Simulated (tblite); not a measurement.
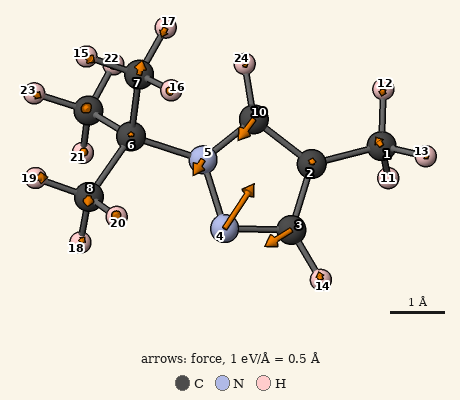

Starting geometry of C8H14N2 with the computed forces as orange arrows. The picture is a ball-and-stick view, seen at a tilt.

Theory: GFN2-xTB geometry optimisation, gas phase in tblite 0.8.0. 

> What follows when this structure is relaxed?

It isn't relaxed: the largest force vector, on an N atom, is 2.20 eV/Å. The final displacements follow the starting forces only in part (cosine between the two patterns 0.34). The atom that moves furthest after the best rigid fit is an H atom (0.12 Å). By element the largest moves are H 0.12 Å, C 0.06 Å, N 0.05 Å. Near-neighbour distances that change, for instance: N–N 1.358 → 1.327 Å, C–N 1.345 → 1.319 Å, C–N 1.478 → 1.455 Å, C–N 1.368 → 1.351 Å. Bond angles that change, for instance: N–C–C 112.2° → 108.6°, C–N–N 103.8° → 106.3°, H–C–H 106.1° → 108.5°. After 26 geometry steps the energy has fallen by 3.47 kcal/mol. The run took 0.23 s on 1 thread of Arm Neoverse V1 (shared host).
